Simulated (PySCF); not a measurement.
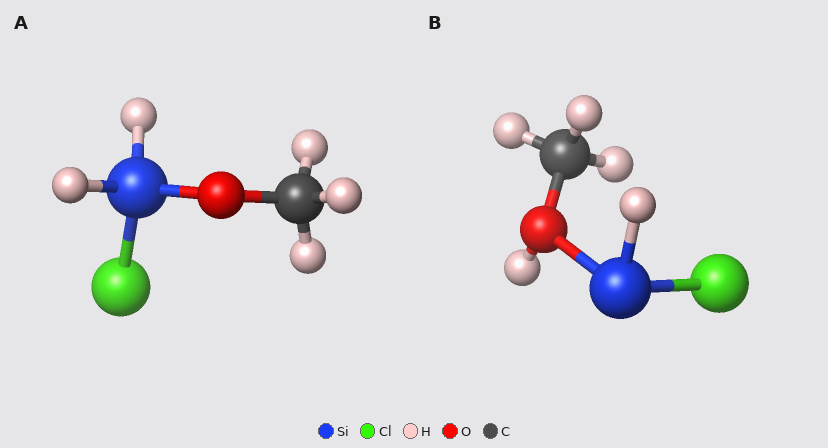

2 stationary structures of one formula. Geometries: PBE0-D4/def2-TZVP. Electronic energies: CCSD(T)/CBS (MP2 limit from def2-TZVPP and def2-QZVPP plus CCSD(T) − MP2) (PySCF 2.14.0), without zero-point energy. No frequency run is at hand to confirm each as a minimum. Each is one conformer, not always the lowest.

### Which is lowest in energy, and by how much?

A is lowest; B lies 52.2 kcal/mol above it.
